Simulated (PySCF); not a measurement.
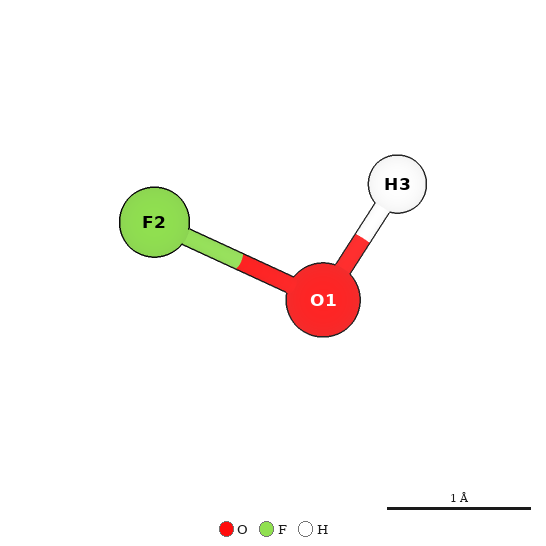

Orthographic view with a scale bar. The geometry was computed by an optimisation with PBE0-D3(BJ)/def2-SVP. No frequency run is at hand to confirm it as a minimum.

Give an XYZ file in the frame of the picture: x to the right, y up, z towards the viewer, origin at the mean of the atomic positions.

```xyz
3
FHO
O    0.22  -0.45  -0.15
F   -0.96   0.09   0.36
H    0.74   0.36  -0.22
```

Time and hardware: the PBE0-D3(BJ)/def2-SVP geometry optimisation behind this (3 atoms in its input) took 1 s of wall time on one thread (processor not recorded).
